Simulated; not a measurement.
**Run report: PO, single-point calculation**

PO (Phosphorus monoxide), multiplicity 4, SMILES O=[P], computed with BCCD(T)/STO-3G, UHF.

The geometry is that of the parent species in another charge or spin state. The geometry comes from this level: PBE0-D4/def2-TZVP.

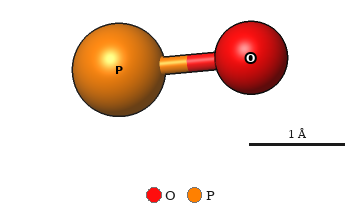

The structure as given in the input (ball-and-stick view, seen at a tilt).

### Input
```yaml
crystal:
  periodic: [false, false, false]
  atoms:
    - symbol: O
      position_ang: [0.000000, -0.000000, -0.009450]
    - symbol: P
      position_ang: [-0.000000, 0.000000, 1.464540]
basis:
  gaussian:
    orbitals: STO-3G
magnetization:
  spin_polarized: true
  initial_magnetization: 3
scf:
  omitted_lower_state_checks: [cluster_reference, increment]
accuracy: high
correlation:
  method: bccd_t
  frozen_orbitals: {O: 1, P: 5}
```

Machine: 1 thread of Intel Xeon (Sapphire Rapids), 64 GiB of memory available, shared host.

Launch command:
```bash
dft run molecule.yaml --threads 1 --pin off --max-ram 3480MiB --events-out events.jsonl --progress --plain --runs-dir runs
```

### Output
```
Functional definition: HF
  name "HF"
  exchange = exact_x
  correlation = 0
these checks for a lower state are left out or cut short: cluster_reference, increment
224 factors; integrals over basis functions are off by at most 1.2e-8 eV
mean field evaluation 1: about -11171.1501 eV, gradient 6.2e0 eV
mean field evaluation 2: about -11171.2031 eV, gradient 6.2e0 eV
mean field evaluation 4: about -11171.7191 eV, gradient 1.8e0 eV
mean field evaluation 8: about -11171.9082 eV, gradient 8.0e-4 eV
mean field evaluation 16: about -11172.0442 eV, gradient 9.7e-1 eV
mean field evaluation 32: about -11171.1501 eV, gradient 6.2e0 eV
mean field evaluation 64: about -11173.4105 eV, gradient 1.3e0 eV
mean field -11173.43065677 eV, -410.6160030131 hartree, gradient 4.2e-8 eV, S^2 3.758586; 9 other end points of the search recorded, 0 dependent functions left out
6 core orbitals not correlated: weight in the atoms' cores, before any rotation towards them, 1.000 or more for the frozen orbitals, at most 0.000 for the correlated occupied ones
reference -11173.43065677 eV, -410.6160030131 hartree; 7, 4 occupied and 1, 4 virtual orbitals, 224 factors
second order -0.56272419 eV of doubles, -0.00000000 eV of singles
cycle   1  -0.69978930 eV  change   -1.4e-1 eV  update   3.8e-2
cycle   2  -0.77853016 eV  change   -7.9e-2 eV  update   1.8e-2
cycle   3  -0.78579285 eV  change   -7.3e-3 eV  update   6.4e-3
cycle   4  -0.78574083 eV  change    5.2e-5 eV  update   2.1e-3
cycle   5  -0.78689276 eV  change   -1.2e-3 eV  update   9.6e-4
cycle   6  -0.78682686 eV  change    6.6e-5 eV  update   4.0e-4
cycle   7  -0.78718926 eV  change   -3.6e-4 eV  update   1.2e-4
cycle   8  -0.78712022 eV  change    6.9e-5 eV  update   3.0e-5
cycle   9  -0.78717432 eV  change   -5.4e-5 eV  update   8.8e-6
cycle  10  -0.78716464 eV  change    9.7e-6 eV  update   2.8e-6
cycle  11  -0.78716534 eV  change   -7.0e-7 eV  update   8.2e-7
cycle  12  -0.78716524 eV  change    1.0e-7 eV  update   4.0e-7
cycle  13  -0.78716530 eV  change   -6.4e-8 eV  update   1.1e-7
cycle  14  -0.78716525 eV  change    4.8e-8 eV  update   2.7e-8
cycle  15  -0.78716527 eV  change   -1.6e-8 eV  update   1.1e-8
cycle  16  -0.78716508 eV  change    1.9e-7 eV  update   4.0e-8
cycle  17  -0.78716504 eV  change    3.5e-8 eV  update   1.9e-8
cycle  18  -0.78716503 eV  change    7.3e-9 eV  update   5.3e-9
cycle  19  -0.78716504 eV  change  -2.9e-10 eV  update   2.5e-9
cycle  20  -0.78716504 eV  change  -3.3e-10 eV  update  6.6e-10
perturbative correction -0.01969657 eV, -0.0007238355 hartree
Total energy: -11174.23751837 eV, -410.6456546300 hartree
Checks for a lower state left out: cluster_reference, increment
```

### Results in brief

- outcome: converged
- total energy: −410.645655 hartree
- SCF energy: −410.616003 hartree
- MP2 energy: −410.636683 hartree
- correlation energy: −0.029652 hartree
- (T) correction: −0.000724 hartree
- basis functions: 14
- T1 diagnostic: 0.013
- ⟨S²⟩: 3.759
- SCF solution under orbital rotations: stable
- peak memory: 0.082 GiB

Time and hardware: the run behind this (2 atoms in its input) needed 0.3 s of wall time on one thread of Intel Xeon Platinum 8488C (Sapphire Rapids). The machine was shared, and the program was a development build.
